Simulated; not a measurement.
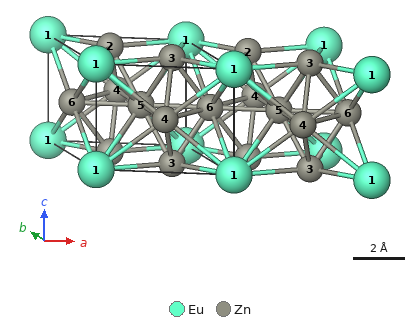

**Figure 1.** The starting structure (ball-and-stick view of the cell of the calculation, repeated 2 × 1 × 1, seen slightly off an axis; atoms are numbered from 1 in the order of the input). An atom can appear more than once, as a periodic image.

**EuZn5: geometry relaxation (part 1 of 3)**

EuZn5 (P6/mmm, 6 atoms in the cell), computed with DFT PBEsol, scalar-relativistic, plane waves, PAW, spin-polarised.

The structure was built on a prototype by a generator; it need not be a known phase. Figures and captions count atoms from 1; the log counts them from 0 in places.

## Output
```
Eu: projections on atomic orbitals take those of the free atom [Kr 4d10] 4f7 5s2 5p6 5d0 6s2, of charge +0.00 (hamiltonian.pseudopotentials.projection_atoms); the dataset's partial waves leave at most 1.0e-3 of an orbital's norm unspanned inside its sphere
Engine: dft, x86_64-unknown-linux-gnu
Pseudopotentials: kind: paw
Pseudopotential: Eu, paw, valence charge 17, recommended cutoff 420 eV (normal), Eu.paw
Pseudopotential: Zn, paw, valence charge 12, recommended cutoff 420 eV (normal), Zn.paw
Functional definition: PBEsol
  exchange = pbesol_x
  correlation = pbesol_c
Crystal: 6 atoms, lattice volume = 111.597 Å³
Basis set: ecut = 420 eV, 2205 PW (Γ), exchange–correlation on 80×80×60 points (8 copies of the dense FFT grid, shifted against one another)
Bands: 51, of which v1, the nominal top of the filled ones, is band 39 counted from 1 (38 counted from 0)
Symmetry: 24 space group operations
Space group: P6/mmm (ITA 191), of the structure as read, at distance tolerance 4.8e-5 Å
Magnetic group: BNS 191.233 (UNI 1463), of the structure as read, at distance tolerance 4.8e-5 Å
k-points: 35 of 288
Non-local potential: Eu, projectors of the file, l = 0: 3, l = 1: 2, l = 2: 2, l = 3: 3
Non-local potential: Zn, projectors of the file, l = 0: 2, l = 1: 2, l = 2: 3, l = 3: 1
PAW form: soft (Blöchl's): semilocal exchange-correlation on the pseudo side does not see the compensation charge
PAW frozen core: Eu, regenerated for the run's functional, and the local potential with it (the file was generated under x = pbe(κ = 0.804, μ = 0.2195149727645171), c = pbe(β = 0.06672455060314922))
PAW frozen core: Zn, regenerated for the run's functional, and the local potential with it (the file was generated under x = pbe(κ = 0.804, μ = 0.2195149727645171), c = pbe(β = 0.06672455060314922))
PAW one-centre angular grid: Eu, 590 points (default); XC on 64 Gauss nodes
PAW one-centre angular grid: Zn, 590 points (default); XC on 64 Gauss nodes
Initial density: superposition of atomic densities (chi_scale 0.1, normalization cell)
Starting moments: Σ|m| = 7.39 μB on 1 of 6 sites
Initial wavefunctions: pseudopotential atomic-orbital guess
Functional: x = pbesol(κ = 0.804, μ = 0.12345679012345678), c = pbesol(β = 0.046)
SCF iter   1: F=—  HF=-25070.181669 eV  |F-HF|=—  |Δ(HF+E_count)|=         —  Δρ=1.91e-1 (↑1.91e-1 ↓1.38e-1)  dr2=1.01e1  dr2_m=2.65e1  M=7.698 μB ∫|m|=7.760 μB  β_m=1.00  ethr=3.10e-3  ⟨swp⟩=7.3  Hψ=15587  notcnv=0  defer=5
preconditioner: auto → Kerker (q_TF=auto, 2.565 Å⁻¹)  [metal: Δε(μ)=0.020 eV  Ē_g=8.756 eV  σ=0.050 eV  W_gap=0.22  n_scr=26 (ndim 8)  ℏωp=30.4 eV  f_vac=0.000  D(μ)=4.96/eV (n_scr^D=44)]
spin=Collinear: Kerker preconditioning applied to the charge; magnetization (m = ρ↑ − ρ↓) channel mixes plain (no charge-response kernel on spin).
SCF iter   2: F=—  HF=-25063.381023 eV  |F-HF|=—  |Δ(HF+E_count)|=    6.80e0  Δρ=3.33e-2 (↑3.33e-2 ↓2.13e-2)  dr2=1.80e0  dr2_m=5.67e-1  M=7.210 μB ∫|m|=7.321 μB  β_m=1.00  ethr=3.10e-3  ⟨swp⟩=3.5  Hψ=9440  notcnv=0  defer=228
SCF iter   3: F=—  HF=-25065.982438 eV  |F-HF|=—  |Δ(HF+E_count)|=    2.60e0  Δρ=8.10e-3 (↑8.08e-3 ↓8.10e-3)  dr2=4.88e-1  dr2_m=4.36e-3  M=7.065 μB ∫|m|=7.134 μB  β_m=0.30  ethr=2.33e-3  ⟨swp⟩=2.6  Hψ=6267  notcnv=0  defer=223
SCF iter   4: F=—  HF=-25067.995988 eV  |F-HF|=—  |Δ(HF+E_count)|=    2.01e0  Δρ=2.02e-2 (↑2.02e-2 ↓4.33e-3)  dr2=3.77e-1  dr2_m=1.23e-1  M=6.851 μB ∫|m|=6.899 μB  β_m=0.30  ethr=6.34e-4  ⟨swp⟩=3.6  Hψ=7919  notcnv=0  defer=226
SCF iter   5: F=—  HF=-25069.428938 eV  |F-HF|=—  |Δ(HF+E_count)|=    1.43e0  Δρ=1.81e-2 (↑1.81e-2 ↓5.08e-3)  dr2=4.95e-1  dr2_m=5.75e-2  M=7.081 μB ∫|m|=7.161 μB  β_m=1.00  ethr=4.90e-4  ⟨swp⟩=3.0  Hψ=6847  notcnv=0  defer=219
SCF iter   6: F=—  HF=-25070.036076 eV  |F-HF|=—  |Δ(HF+E_count)|=   6.07e-1  Δρ=8.63e-3 (↑8.63e-3 ↓3.47e-3)  dr2=1.27e-1  dr2_m=1.11e-2  M=7.032 μB ∫|m|=7.081 μB  β_m=1.00  ethr=4.90e-4  ⟨swp⟩=2.9  Hψ=7609  notcnv=0  defer=226
SCF iter   7: F=—  HF=-25070.361715 eV  |F-HF|=—  |Δ(HF+E_count)|=   3.26e-1  Δρ=4.61e-2 (↑4.61e-2 ↓2.89e-3)  dr2=2.46e0  dr2_m=5.59e-1  M=6.482 μB ∫|m|=6.558 μB  β_m=0.30  ethr=1.66e-4  ⟨swp⟩=3.7  Hψ=6754  notcnv=0  defer=241
SCF iter   8: F=—  HF=-25070.364926 eV  |F-HF|=—  |Δ(HF+E_count)|=   3.21e-3  Δρ=1.34e-2 (↑1.34e-2 ↓3.25e-3)  dr2=1.21e-1  dr2_m=7.01e-2  M=7.026 μB ∫|m|=7.067 μB  β_m=1.00  ethr=1.66e-4  ⟨swp⟩=3.4  Hψ=8085  notcnv=0  defer=229
SCF iter   9: F=—  HF=-25070.389100 eV  |F-HF|=—  |Δ(HF+E_count)|=   2.42e-2  Δρ=1.08e-3 (↑1.08e-3 ↓8.72e-4)  dr2=2.71e-4  dr2_m=8.24e-4  M=6.965 μB ∫|m|=6.997 μB  β_m=0.30  ethr=1.57e-4  ⟨swp⟩=2.7  Hψ=4611  notcnv=0  defer=228
SCF iter  10: F=—  HF=-25070.422807 eV  |F-HF|=—  |Δ(HF+E_count)|=   3.37e-2  Δρ=3.44e-3 (↑3.44e-3 ↓7.90e-4)  dr2=1.68e-2  dr2_m=2.50e-3  M=6.995 μB ∫|m|=7.029 μB  β_m=1.00  ethr=3.52e-7  ⟨swp⟩=3.0  Hψ=7206  notcnv=0  defer=223
SCF iter  11: F=—  HF=-25070.440263 eV  |F-HF|=—  |Δ(HF+E_count)|=   1.75e-2  Δρ=1.52e-3 (↑1.52e-3 ↓4.66e-4)  dr2=4.09e-3  dr2_m=4.26e-4  M=6.985 μB ∫|m|=7.018 μB  β_m=1.00  ethr=3.52e-7  ⟨swp⟩=2.5  Hψ=6536  notcnv=0  defer=223
SCF iter  12: F=—  HF=-25070.448278 eV  |F-HF|=—  |Δ(HF+E_count)|=   8.01e-3  Δρ=8.12e-4 (↑8.12e-4 ↓2.79e-4)  dr2=1.30e-3  dr2_m=1.16e-4  M=6.980 μB ∫|m|=7.013 μB  β_m=0.30  ethr=3.52e-7  ⟨swp⟩=2.0  Hψ=6460  notcnv=0  defer=223
Mixer restart at iter 12: flushing history
spin-set hold released at iteration 12 (site moments contracting): the magnetisation degrees of freedom join the quasi-Newton model from the next iteration; the mixer history was flushed
SCF iter  13: F=—  HF=-25070.451361 eV  |F-HF|=—  |Δ(HF+E_count)|=   3.08e-3  Δρ=1.76e-3 (↑1.76e-3 ↓2.50e-4)  dr2=2.57e-3  dr2_m=9.94e-4  M=6.961 μB ∫|m|=6.992 μB  β_m=0.32  ethr=3.52e-7  ⟨swp⟩=2.2  Hψ=6512  notcnv=0  defer=223
SCF iter  14: F=—  HF=-25070.453159 eV  |F-HF|=—  |Δ(HF+E_count)|=   1.80e-3  Δρ=2.07e-3 (↑2.07e-3 ↓2.26e-4)  dr2=5.79e-3  dr2_m=9.44e-4  M=6.989 μB ∫|m|=7.022 μB  β_m=0.09  ethr=3.52e-7  ⟨swp⟩=2.6  Hψ=6722  notcnv=0  defer=223  recentre
SCF iter  15: F=—  HF=-25070.452805 eV  |F-HF|=—  |Δ(HF+E_count)|=   3.55e-4  Δρ=5.23e-4 (↑5.23e-4 ↓1.96e-4)  dr2=1.18e-4  dr2_m=1.27e-4  M=6.970 μB ∫|m|=7.002 μB  β_m=0.36  ethr=3.52e-7  ⟨swp⟩=2.2  Hψ=6504  notcnv=0  defer=223
SCF iter  16: F=—  HF=-25070.454268 eV  |F-HF|=—  |Δ(HF+E_count)|=   1.46e-3  Δρ=4.97e-4 (↑4.97e-4 ↓4.78e-5)  dr2=2.37e-4  dr2_m=7.34e-5  M=6.969 μB ∫|m|=7.000 μB  β_m=0.68  ethr=1.53e-7  ⟨swp⟩=2.0  Hψ=6381  notcnv=0  defer=223
SCF iter  17: F=—  HF=-25070.454255 eV  |F-HF|=—  |Δ(HF+E_count)|=   1.28e-5  Δρ=2.68e-5 (↑2.68e-5 ↓7.67e-6)  dr2=1.34e-6  dr2_m=1.34e-7  M=6.972 μB ∫|m|=7.004 μB  β_m=0.64  ethr=1.53e-7  ⟨swp⟩=2.0  Hψ=3653  notcnv=0  defer=223
SCF iter  18: F=—  HF=-25070.454253 eV  |F-HF|=—  |Δ(HF+E_count)|=   1.49e-6  Δρ=2.00e-5 (↑2.00e-5 ↓5.03e-6)  dr2=4.86e-7  dr2_m=1.03e-7  M=6.972 μB ∫|m|=7.004 μB  β_m=0.70  ethr=1.73e-9  ⟨swp⟩=2.4  Hψ=6147  notcnv=0  defer=224
SCF iter  19: F=—  HF=-25070.454253 eV  |F-HF|=—  |Δ(HF+E_count)|=   1.88e-8  Δρ=2.31e-5 (↑2.31e-5 ↓2.32e-6)  dr2=6.35e-7  dr2_m=1.34e-7  M=6.972 μB ∫|m|=7.004 μB  β_m=0.85  ethr=6.31e-10  ⟨swp⟩=2.7  Hψ=5554  notcnv=0  defer=224
SCF iter  20: F=-25070.454253 eV  HF=-25070.454253 eV  |F-HF|=7.74e-8  |Δ(HF+E_count)|=   2.83e-8  Δρ=6.14e-6 (↑6.14e-6 ↓1.06e-6)  dr2=6.83e-8  dr2_m=8.14e-9  M=6.972 μB ∫|m|=7.004 μB  ethr=1.30e-10  ⟨swp⟩=10.8  Hψ=17084  notcnv=0
SCF 1 converged in 20 iterations: F = -25070.454253 eV  dr2 = 6.83e-8
  greatest PAW one-centre occupation: 1.000 electrons in one spin orbital (limit 2), on the Eu atom at site 0 (counted from 0), in its partial waves of l = 0
relax step   1: F+E_penalty+E_count = -25070.45425325 eV  Δ(F+E_penalty+E_count) = +0.000e0 eV  max|allowed force component| = 2.313e-17 eV/Å  Δτ_max = 0.0000 Å  P = -5.379 GPa  Ω = 111.597 Å³  (20 SCF iters, dr2 threshold 1.00e-7 eV, accepted)
Crystal: 6 atoms, lattice volume = 103.319 Å³
Basis set: ecut = 420 eV, 2001 PW (Γ), exchange–correlation on 80×80×60 points (8 copies of the dense FFT grid, shifted against one another)
Initial density: handed on by an earlier stage of this run
Starting moments: Σ|m| = 7.39 μB on 1 of 6 sites; this step starts from the density that it was given
Initial wavefunctions: those handed on with the density
iter 1 solved again at ethr=1.73e-4 eV; its pass at ethr=3.10e-3 eV (dr2=1.34e-1 eV) is discarded
SCF iter   1: F=—  HF=-25070.628232 eV  |F-HF|=—  |Δ(HF+E_count)|=         —  Δρ=1.10e-2 (↑1.10e-2 ↓8.89e-3)  dr2=1.37e-1  dr2_m=6.93e-2  M=7.003 μB ∫|m|=7.036 μB  β_m=0.30  ethr=1.73e-4  ⟨swp⟩=1.5  Hψ=16324  notcnv=0
preconditioner: auto → Kerker (q_TF=auto, 2.598 Å⁻¹)  [metal: Δε(μ)=0.021 eV  Ē_g=10.735 eV  σ=0.050 eV  W_gap=0.23  n_scr=26 (ndim 8)  ℏωp=31.6 eV  f_vac=0.000  D(μ)=1.60/eV (n_scr^D=8)]
spin=Collinear: Kerker preconditioning applied to the charge; magnetization (m = ρ↑ − ρ↓) channel mixes plain (no charge-response kernel on spin).
SCF iter   2: F=—  HF=-25070.624302 eV  |F-HF|=—  |Δ(HF+E_count)|=   3.93e-3  Δρ=5.85e-3 (↑4.73e-3 ↓5.85e-3)  dr2=4.99e-2  dr2_m=1.24e-2  M=6.918 μB ∫|m|=6.947 μB  β_m=0.34  ethr=1.73e-4  ⟨swp⟩=3.0  Hψ=6832  notcnv=0
SCF iter   3: F=—  HF=-25070.631960 eV  |F-HF|=—  |Δ(HF+E_count)|=   7.66e-3  Δρ=1.09e-2 (↑1.09e-2 ↓4.21e-3)  dr2=1.05e-1  dr2_m=4.91e-2  M=7.012 μB ∫|m|=7.049 μB  β_m=0.30  ethr=6.48e-5  ⟨swp⟩=2.5  Hψ=6308  notcnv=0  defer=82
SCF iter   4: F=—  HF=-25070.628004 eV  |F-HF|=—  |Δ(HF+E_count)|=   3.96e-3  Δρ=2.07e-3 (↑2.07e-3 ↓1.93e-3)  dr2=7.56e-3  dr2_m=3.25e-3  M=6.958 μB ∫|m|=6.988 μB  β_m=0.38  ethr=6.48e-5  ⟨swp⟩=2.0  Hψ=5643  notcnv=0  defer=82
SCF iter   5: F=—  HF=-25070.628120 eV  |F-HF|=—  |Δ(HF+E_count)|=   1.17e-4  Δρ=1.88e-3 (↑1.88e-3 ↓5.23e-4)  dr2=3.36e-3  dr2_m=8.36e-4  M=6.926 μB ∫|m|=6.954 μB  β_m=0.69  ethr=9.81e-6  ⟨swp⟩=2.8  Hψ=6638  notcnv=0  defer=94
SCF iter   6: F=—  HF=-25070.628282 eV  |F-HF|=—  |Δ(HF+E_count)|=   1.62e-4  Δρ=1.51e-3 (↑1.51e-3 ↓2.64e-4)  dr2=2.54e-3  dr2_m=5.78e-4  M=6.947 μB ∫|m|=6.973 μB  β_m=0.64  ethr=4.36e-6  ⟨swp⟩=2.0  Hψ=6527  notcnv=0  defer=101
SCF iter   7: F=—  HF=-25070.628363 eV  |F-HF|=—  |Δ(HF+E_count)|=   8.17e-5  Δρ=1.89e-3 (↑1.89e-3 ↓1.89e-4)  dr2=4.01e-3  dr2_m=8.64e-4  M=6.951 μB ∫|m|=6.977 μB  β_m=0.82  ethr=3.30e-6  ⟨swp⟩=1.0  Hψ=3345  notcnv=0  defer=101
SCF iter   8: F=—  HF=-25070.628267 eV  |F-HF|=—  |Δ(HF+E_count)|=   9.64e-5  Δρ=1.28e-3 (↑1.28e-3 ↓1.78e-4)  dr2=1.90e-3  dr2_m=3.86e-4  M=6.947 μB ∫|m|=6.973 μB  β_m=0.55  ethr=3.30e-6  ⟨swp⟩=1.0  Hψ=3332  notcnv=0  defer=101
SCF iter   9: F=—  HF=-25070.628150 eV  |F-HF|=—  |Δ(HF+E_count)|=   1.17e-4  Δρ=3.70e-4 (↑3.70e-4 ↓5.29e-5)  dr2=1.90e-4  dr2_m=2.95e-5  M=6.940 μB ∫|m|=6.965 μB  β_m=0.37  ethr=2.47e-6  ⟨swp⟩=1.0  Hψ=3332  notcnv=0  defer=101
SCF iter  10: F=—  HF=-25070.628143 eV  |F-HF|=—  |Δ(HF+E_count)|=   7.71e-6  Δρ=3.34e-5 (↑3.34e-5 ↓1.80e-5)  dr2=2.87e-6  dr2_m=2.73e-7  M=6.937 μB ∫|m|=6.962 μB  β_m=0.60  ethr=2.47e-7  ⟨swp⟩=1.1  Hψ=3368  notcnv=0  defer=121
SCF iter  11: F=—  HF=-25070.628143 eV  |F-HF|=—  |Δ(HF+E_count)|=   3.42e-7  Δρ=2.50e-5 (↑2.50e-5 ↓8.66e-6)  dr2=8.09e-7  dr2_m=1.11e-7  M=6.936 μB ∫|m|=6.962 μB  β_m=0.65  ethr=3.72e-9  ⟨swp⟩=2.3  Hψ=5676  notcnv=0  defer=123
SCF iter  12: F=—  HF=-25070.628143 eV  |F-HF|=—  |Δ(HF+E_count)|=   8.66e-8  Δρ=2.69e-5 (↑2.69e-5 ↓5.36e-6)  dr2=8.06e-7  dr2_m=1.86e-7  M=6.937 μB ∫|m|=6.962 μB  β_m=0.63  ethr=7.79e-10  ⟨swp⟩=9.2  Hψ=16238  notcnv=0
iter 13 did not close the SCF: its close was put off until two iterations running show no level that it waits for move by more than its bar (scf_convergence_deferred on its scf_iter line)
SCF iter  13: F=-25070.628143 eV  HF=-25070.628143 eV  |F-HF|=3.99e-7  |Δ(HF+E_count)|=   2.28e-8  Δρ=1.92e-5 (↑1.92e-5 ↓3.17e-6)  dr2=4.22e-7  dr2_m=9.29e-8  M=6.937 μB ∫|m|=6.962 μB  β_m=0.62  ethr=7.79e-10  ⟨swp⟩=3.1  Hψ=11545  notcnv=0
SCF iter  14: F=-25070.628143 eV  HF=-25070.628143 eV  |F-HF|=2.32e-9  |Δ(HF+E_count)|=   1.88e-8  Δρ=1.57e-6 (↑1.57e-6 ↓8.12e-7)  dr2=6.11e-9  dr2_m=5.34e-10  M=6.937 μB ∫|m|=6.962 μB  ethr=5.48e-10  ⟨swp⟩=2.9  Hψ=10643  notcnv=0
SCF 2 converged in 14 iterations: F = -25070.628143 eV  dr2 = 6.11e-9
relax step   2: F+E_penalty+E_count = -25070.62814297 eV  Δ(F+E_penalty+E_count) = -1.739e-1 eV  max|allowed force component| = 2.159e-17 eV/Å  Δτ_max = 0.0000 Å  P = -0.964 GPa  Ω = 103.319 Å³  energy of the carried Pulay correction = +4.439e-3 eV  (14 SCF iters, dr2 threshold 6.00e-7 eV, accepted)
Crystal: 6 atoms, lattice volume = 101.818 Å³
Basis set: ecut = 420 eV, 1999 PW (Γ), exchange–correlation on 80×80×60 points (8 copies of the dense FFT grid, shifted against one another)
iter 1 solved again at ethr=5.48e-6 eV; its pass at ethr=3.10e-3 eV (dr2=4.22e-3 eV) is discarded
```

Time and hardware: the PBEsol cell relaxation behind this (6 atoms in its input) took 20 s (wall time) on 8 threads of Intel Xeon 6975P-C (Granite Rapids), with a peak memory of 0.85 GiB. Command: `dft run input.yaml --threads 8 --pin off --max-ram 14336MiB --backend cpu --events-out ev --progress --plain --runs-dir out`. The host was shared, so the time is rough. The program was a development build.
